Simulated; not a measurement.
# One crystal, many levels of theory: ZrSe2/ZrSe2 (1T multilayer)

Wanted: a ladder of band gaps for ZrSe2/ZrSe2 (1T multilayer), cheapest first.

Method: density functionals, hybrids and G0W0, plane waves, PAW.

## Step 1: Starting point

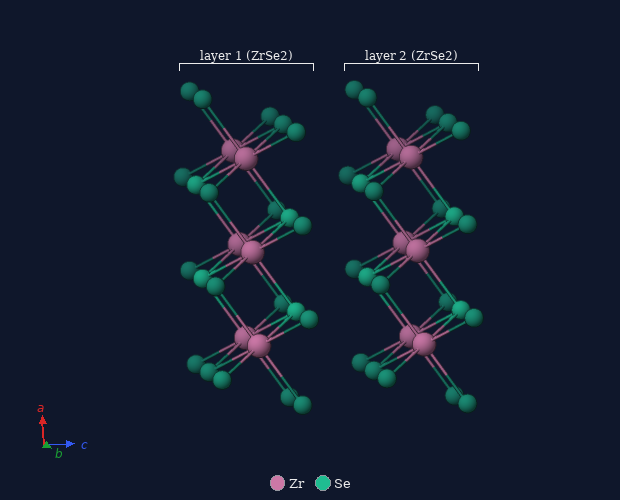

The starting structure, seen from the side, with the c axis across the page (zirconium pink, selenium teal). 2×1×1 cells are drawn. Some periodic images of atoms are drawn too.

The cell holds 6 atoms: 2 Zr and 4 Se. Its edges and angles: a = 3.713 Å, b = 3.713 Å, c = 41.400 Å, α = 90.0°, β = 90.0°, γ = 120.0°. Regions: layer 1 (ZrSe2), 3 atoms (1 Zr and 2 Se); layer 2 (ZrSe2), 3 atoms (1 Zr and 2 Se). Vacuum lies along c.

The structure was relaxed with LDA. The runs that relaxed it are not among those shown. The Coulomb interaction is cut off across the vacuum.

## Step 2: LDA on the 6×6×1 mesh

The cheap functional maps the bands first; the places of the edges decide which points the dearer methods must see.

This step: DFT, LDA, plane waves, PAW; PAW set soft_1.

Contents of input.yaml:

```yaml
crystal:
  lattice:
    - [3.7126241146, 0.0, 0.0]
    - [-1.8563120573, 3.2152267979, 0.0]
    - [0.0, 0.0, 41.4]
  atoms:
    - { symbol: Zr, position: [0.0, 0.0, 0.4281342289] }
    - { symbol: Se, position: [0.3333333333, 0.6666666667, 0.4661160946] }
    - { symbol: Se, position: [0.6666666667, 0.3333333333, 0.39033827] }
    - { symbol: Zr, position: [0.0, 0.0, 0.5718657711] }
    - { symbol: Se, position: [0.3333333333, 0.6666666667, 0.60966173] }
    - { symbol: Se, position: [0.6666666667, 0.3333333333, 0.5338839054] }
  periodic: [true, true, false]
kpoints:
  mp_grid: { grid: [6, 6, 1] }
  band_path:
    path:
      - [0, 0, 0]
      - [0.5, 0, 0]
      - [0.3333333333333, 0.3333333333333, 0]
      - [0, 0, 0]
    npoints: 10
hamiltonian:
  xc: lda
  pseudopotentials: { kind: paw, paw: { folder: soft_1 }, xc_functional: pbe }
scf:
  occupations: { method: fermi_dirac, width: 0.02 }
  n_extra_bands: 6
output:
  eigenvalues: true
  forces: true
  stress: true
  write_density: true
  write_potential: true
  elf: true
  volumetric_format: npy
```

On the command line:

```sh
dft run input.yaml --threads 4 --pin off --max-ram 17510MiB --backend cpu --events-out ev --progress --plain --runs-dir out
```

Numbers of over 12 decimals in the logs are rounded to 6 here.

The log of the run:

```text
scf.n_extra_bands = 6 over 44 filled bands (N_el = 88.0): the run solves 50 bands
Engine: dft, aarch64-unknown-linux-gnu
Pseudopotentials: kind: paw
Pseudopotential: Zr, paw, valence charge 12, recommended cutoff 420 eV (normal), soft_1/Zr.paw
Pseudopotential: Se, paw, valence charge 16, recommended cutoff 420 eV (normal), soft_1/Se.paw
Functional definition: SPW92
  exchange = slater_x
  correlation = pw_c
Crystal: 6 atoms, lattice volume = 494.189 Å³
Basis set: ecut = 420 eV, 9715 PW (Γ)
Bands: 50, of which v1, the nominal top of the filled ones, is band 44 counted from 1 (43 counted from 0)
Symmetry: 12 space group operations
Space group: P-3m1 (ITA 164), of the structure as read, at distance tolerance 7.9e-5 Å
k-points: 7 of 36
Non-local potential: Zr, projectors of the file, l = 0: 3, l = 1: 2, l = 2: 2, l = 3: 1
Non-local potential: Se, projectors of the file, l = 0: 2, l = 1: 2, l = 2: 3, l = 3: 1
PAW form: soft (Blöchl's): semilocal exchange-correlation on the pseudo side does not see the compensation charge
PAW frozen core: Zr, regenerated for the run's functional, and the local potential with it (the file was generated under x = pbe(κ = 0.804, μ = 0.219515), c = pbe(β = 0.066725))
PAW frozen core: Se, regenerated for the run's functional, and the local potential with it (the file was generated under x = pbe(κ = 0.804, μ = 0.219515), c = pbe(β = 0.066725))
PAW one-centre angular grid: Zr, 590 points (default); XC on 64 Gauss nodes
PAW one-centre angular grid: Se, 590 points (default); XC on 64 Gauss nodes
Initial density: superposition of atomic densities (neutral atoms: chi_scale 0, normalization atom)
Initial wavefunctions: pseudopotential atomic-orbital guess
Functional: x = slater, c = lda
SCF iter   1: F=—  HF=-29697.035562 eV  |F-HF|=—  |Δ(HF+E_count)|=         —  Δρ=2.10e-2  dr2=3.25e0  ethr=3.10e-3  ⟨swp⟩=10.7  Hψ=1668  notcnv=0
preconditioner: auto → Resta (q_TF=auto, 2.046 Å⁻¹)  ε∞=2.6  [insulator: Δε(μ)=0.777 eV  Ē_g=7.530 eV  σ=0.020 eV  W_gap=1.00  n_scr=80 (ndim 8)  ℏωp=9.4 eV  f_vac=0.693  D(μ)=0.00/eV (n_scr^D=0)  ε∞_Penn≈2.6  vacuum switching on, ρ_ref=4.1e-3 e/Å³]
SCF iter   2: F=—  HF=-29696.038484 eV  |F-HF|=—  |Δ(HF+E_count)|=   9.97e-1  Δρ=8.26e-3  dr2=4.83e-1  ethr=3.10e-3  ⟨swp⟩=3.9  Hψ=692  notcnv=0  defer=10
preconditioner: auto → LDOS  [insulator: Δε(μ)=0.192 eV  Ē_g=7.016 eV  σ=0.020 eV  W_gap=0.98  n_scr=80 (ndim 8)  ℏωp=9.4 eV  f_vac=0.693  D(μ)=0.11/eV (n_scr^D=2)  ε∞_Penn≈2.8  β→1.0]
SCF iter   3: F=—  HF=-29696.095553 eV  |F-HF|=—  |Δ(HF+E_count)|=   5.71e-2  Δρ=6.46e-3  dr2=1.00e0  ethr=5.49e-4  ⟨swp⟩=4.4  Hψ=867  notcnv=0  defer=10
SCF iter   4: F=—  HF=-29695.908172 eV  |F-HF|=—  |Δ(HF+E_count)|=   1.87e-1  Δρ=1.39e-3  dr2=2.74e-2  ethr=5.49e-4  ⟨swp⟩=4.1  Hψ=647  notcnv=0  defer=9
SCF iter   5: F=—  HF=-29695.903067 eV  |F-HF|=—  |Δ(HF+E_count)|=   5.10e-3  Δρ=2.78e-4  dr2=6.30e-4  ethr=3.11e-5  ⟨swp⟩=3.0  Hψ=600  notcnv=0  defer=9
SCF iter   6: F=—  HF=-29695.902950 eV  |F-HF|=—  |Δ(HF+E_count)|=   1.17e-4  Δρ=1.08e-4  dr2=1.95e-4  ethr=7.16e-7  ⟨swp⟩=3.9  Hψ=759  notcnv=0  defer=9
SCF iter   7: F=—  HF=-29695.902948 eV  |F-HF|=—  |Δ(HF+E_count)|=   1.95e-6  Δρ=4.08e-5  dr2=5.17e-6  ethr=2.22e-7  ⟨swp⟩=2.9  Hψ=437  notcnv=0  defer=9
SCF iter   8: F=—  HF=-29695.903107 eV  |F-HF|=—  |Δ(HF+E_count)|=   1.59e-4  Δρ=1.10e-5  dr2=2.46e-7  ethr=5.87e-9  ⟨swp⟩=3.3  Hψ=755  notcnv=0  defer=9
SCF iter   9: F=-29695.903107 eV  HF=-29695.903107 eV  |F-HF|=4.81e-9  |Δ(HF+E_count)|=   2.48e-7  Δρ=2.79e-6  dr2=2.67e-8  ethr=1.14e-10  ⟨swp⟩=23.7  Hψ=3532  notcnv=0
SCF 1 converged in 9 iterations: F = -29695.903107 eV  dr2 = 2.67e-8
[...]
NSCF: frozen V_eff on 31 k-points
WARN: The output density's exchange-correlation potential varies sharply where the density is thin. Do not read a vacuum level from v_tot or v_xc, or from such a field of the output density. On a cell that repeats whose density bears no net charge and no dipole along the vacuum's axis use v_es (v_loc + v_h of the components); under efield.dipole_correction with no amplitude use v_es + v_field, which holds any externa [...]
SCF converged after 9 iterations
Free energy (F): -29695.903107 eV
Harris-Foulkes:  -29695.903107 eV  (|F-HF|=4.81e-9)
Internal energy: -29695.902695 eV  (E = F + TS)
E sigma→0 (E₀):  -29695.902901 eV
Entropy (-TS):   -0.000412 eV (-0.069 meV/atom)
Fermi energy:    -5.557883 eV
--- Per-component energies (eV) ---
  E_band       = -3071.572444
  E_kinetic    = 1081.037451
  E_local      = -396948.791454  (includes V_loc(G=0)·N_el)
  E_nonlocal   = -1247.694728
  E_hartree    = 197872.716012
  E_xc         = -648.817404
  E_vxc        = -730.547462  (∫ρ·V_xc dr)
  E_paw        = -13900.139835  (= ΣΔE_a)
  E_vpaw       = -971.012176  (= ΣTr[D̂ρ^β])
  E_aug_tail   = -0.001544  (compensation charges beyond the density's cutoff)
  E_ewald      = 184086.178567
  E_core_change = 9.610240  (= ΣΔE_core)
  E_smearing   = -0.000412  (= −TS)
  E_closure    = -0.000000  (closes the sum)
  Σ components = -29695.903107   (vs F -29695.903107, Δ=0.00e0)
--- Forces (eV/Å), atoms counted from 1 ---
  atom   1  Zr     0.00000000    -0.00000000     0.00063157
  atom   2  Se    -0.00000000    -0.00000000     0.00017966
  atom   3  Se     0.00000000     0.00000000     0.00080723
  atom   4  Zr     0.00000000     0.00000000    -0.00063157
  atom   5  Se     0.00000000    -0.00000000    -0.00080723
  atom   6  Se    -0.00000000     0.00000000    -0.00017966
  max |Σ_I F_I| component: 2.31e-18 eV/Å
--- 2D stress c σ (N/m, compression-positive) ---
        0.003413       0.000000       0.000000
       -0.000000       0.003413       0.000000
        0.000000       0.000000       0.000000
  P = ½ c Tr σ = 0.0034 N/m
--- Band table (eV; the first three rows and the last of 7) ---
  k-point 0: bands = [... 40 lower, -5.7857, -5.7857, -5.6382, -5.6382, -4.6838, -4.6838, -4.6609, -4.6609, ... 2 higher]
  k-point 1: bands = [... 40 lower, -6.7754, -6.5328, -6.3602, -6.1217, -4.7423, -4.7242, -3.8699, -3.8406, ... 2 higher]
  k-point 2: bands = [... 40 lower, -7.3197, -6.9497, -6.7318, -6.6588, -5.2661, -5.1549, -3.2712, -3.1990, ... 2 higher]
  k-point 6: bands = [... 40 lower, -8.0489, -7.8456, -7.8456, -7.5999, -3.8716, -3.8363, -3.4482, -3.4482, ... 2 higher]
```

Wall time 7.1 s (4 threads of Arm Neoverse V2, shared host); peak memory 1 GiB.

This step gave:

- filled bands: 44
- gap: 0.1689 eV
- valence top at: Γ
- conduction bottom at: M
- least direct gap: 0.9544 eV
- cell height: 41.4 Å
- thickness between outer atoms: 9.080 Å
- ionisation potential (top face): 5.638 eV
- electron affinity (top face): 5.469 eV

The gap is indirect, with the least direct gap 0.79 eV higher.

## Step 3: LDA+SOC on the 6×6×1 mesh

Spin-orbit coupling can split or shift the edges; a non-collinear run measures by how much.

This step: DFT, LDA with spin-orbit coupling, plane waves, PAW; PAW set soft_1.

Edit input.yaml of step 2 so:

```diff
@@ -16,14 +16,13 @@
   band_path:
-    path:
-      - [0, 0, 0]
-      - [0.5, 0, 0]
-      - [0.3333333333333, 0.3333333333333, 0]
-      - [0, 0, 0]
-    npoints: 10
+    path: [[0.0, 0.0, 0.0], [0.5, 0.0, 0.0], [0.3333333333, 0.3333333333, 0.0]]
+    npoints: 1
 hamiltonian:
   xc: lda
-  pseudopotentials: { kind: paw, paw: { folder: soft_1 }, xc_functional: pbe }
+  pseudopotentials: { kind: paw_fr, paw: { folder: soft_1 }, xc_functional: pbe }
 scf:
   occupations: { method: fermi_dirac, width: 0.02 }
-  n_extra_bands: 6
+  n_extra_bands: 12
+magnetization:
+  noncollinear: true
+  spin_orbit: true
 output:
@@ -32,5 +31 @@
   stress: true
-  write_density: true
-  write_potential: true
-  elf: true
-  volumetric_format: npy
```

The log of the run:

```text
[...]
non-collinear run that drives no moment, with spin-orbit: no starting moment large enough to seed its density (crystal.atoms[].spin), no starting occupations that ask for one, no magnetisation constraint and no magnetic field, so the semilocal B_xc is pinned to zero
Crystal: 6 atoms, lattice volume = 494.189 Å³
Basis set: ecut = 420 eV, 9715 PW (Γ)
Bands: 100, of which v1, the nominal top of the filled ones, is band 88 counted from 1 (87 counted from 0)
Symmetry: 12 space group operations + 12 with time reversal
[...]
k-points: 7 of 36
Projection manifold: j_resolved (fully-relativistic pseudo-atomic orbitals)
[...]
atom   2  Se     0.00000000    -0.00000000     0.02332965
  atom   3  Se     0.00000000     0.00000000    -0.02571743
  atom   4  Zr    -0.00000000     0.00000000    -0.00467891
  atom   5  Se     0.00000000    -0.00000000     0.02571743
  atom   6  Se     0.00000000     0.00000000    -0.02332965
  max |Σ_I F_I| component: 3.47e-18 eV/Å
--- 2D stress c σ (N/m, compression-positive) ---
       -0.207712       0.000000       0.000000
        0.000000      -0.207712       0.000000
        0.000000       0.000000       0.000000
  P = ½ c Tr σ = -0.2077 N/m
--- Band table (eV; the first three rows and the last of 7) ---
  k-point 0: bands = [... 84 lower, -5.6302, -5.6302, -5.4795, -5.4795, -4.6810, -4.6810, -4.6737, -4.6737, ... 8 higher]
  k-point 1: bands = [... 84 lower, -6.3889, -6.3889, -6.0770, -6.0770, -4.7366, -4.7366, -4.7192, -4.7192, ... 8 higher]
  k-point 2: bands = [... 84 lower, -6.8287, -6.8287, -6.5674, -6.5674, -5.2603, -5.2603, -5.1502, -5.1502, ... 8 higher]
  k-point 6: bands = [... 84 lower, -7.8165, -7.8165, -7.5977, -7.5977, -3.8650, -3.8650, -3.8303, -3.8303, ... 8 higher]
[key lines of the parts left out:]
SCF converged after 11 iterations
Magnetization: |M| = 0.0000 μB,  M = (+0.0000, +0.0000, +0.0000) μB
Free energy (F): -29698.169716 eV
Fermi energy:    -5.490290 eV
```

Wall time 33 s (4 threads); peak memory 2.9 GiB.

This step gave:

```yaml
gap: 0.01563 eV
valence_top_at: Γ
conduction_bottom_at: M
least_direct_gap: 0.7985 eV
cell_height: 41.4 Å
thickness_between_outer_atoms: 9.080 Å
ionisation_potential_top_face: 5.479 eV
electron_affinity_top_face: 5.464 eV
```

The gap by band count is 0.02 eV. The coupling has all but closed it or inverted the bands, so the difference from LDA may be no measure of the shift.

## Step 4: HSE06 on the 6×6×1 mesh

The screened hybrid is the usual rung above semilocal functionals: a quarter of exact exchange, cut off beyond a few ångström.

This step: DFT, HSE06, plane waves, PAW; PAW set soft_1.

input.yaml, the sections that differ from step 3:

```yaml
hamiltonian:
  xc: hse06
  pseudopotentials: { kind: paw, paw: { folder: soft_1 } }
scf:
  occupations: { method: fixed }
  n_extra_bands: 6
output:
  eigenvalues: true
# crystal, kpoints: as in step 3
# magnetization: removed
```

The log of the run:

```text
[...]
davidson cushion auto → on  (no smearing: the cushion is to keep the highest requested band from converging to the state above it; pin scf.eigensolver.cushion to override)
Crystal: 6 atoms, lattice volume = 494.189 Å³
Basis set: ecut = 420 eV, 9715 PW (Γ)
Bands: 50, of which v1, the nominal top of the filled ones, is band 44 counted from 1 (43 counted from 0)
Symmetry: 12 space group operations
[...]
k-points: 7 of 36
[...]
k-point 0: bands = [... 40 lower, -6.1139, -6.1139, -5.9579, -5.9579, -4.1832, -4.1832, -4.1587, -4.1587, ... 2 higher]
  k-point 1: bands = [... 40 lower, -7.1764, -6.8719, -6.6782, -6.4641, -4.2544, -4.2471, -3.3189, -3.3025, ... 2 higher]
  k-point 2: bands = [... 40 lower, -7.7856, -7.4024, -7.1651, -7.0773, -4.8369, -4.7330, -2.6015, -2.5236, ... 2 higher]
  k-point 6: bands = [... 40 lower, -8.6318, -8.4033, -8.4033, -8.1898, -3.2529, -3.2036, -2.8026, -2.8026, ... 2 higher]
  the weakly bound empty levels are not read free of the cell's end (exact_exchange)
[key lines of the parts left out:]
Free energy (F): -30263.260631 eV
Fermi energy:    -5.957923 eV
```

Wall time 2.4 min (4 threads); peak memory 8.7 GiB; 9.1 min of CPU time.

This step gave:

```
gap                             : 0.8830 eV
valence top at                  : Γ
conduction bottom at            : M
least direct gap                : 1.775 eV
ionisation potential (top face) : 5.958 eV
electron affinity (top face)    : 5.075 eV
```

The gap stands +0.71 eV against LDA.

(Continued in part 2 of 2.)

[Paths, hosts, dates, memory and timing lines, banners, echoed tables and standing remarks are left out of the program output.]

[Logs are printed without paths, hosts, clocks, repeated set-up lines and the standing remarks that a program may print on its own settings, such as how far it seeks lower states.]

[Runs of the session that timed out or met a known fault of the program may be left out.]

[Cells called generated may have been cut or substituted from an entry of the Crystallography Open Database or the Materials Project.]

[Hosts, paths, dates, database ids (printed as entryN), source tags and the programs' standing remarks are cut or masked in the printed files.]
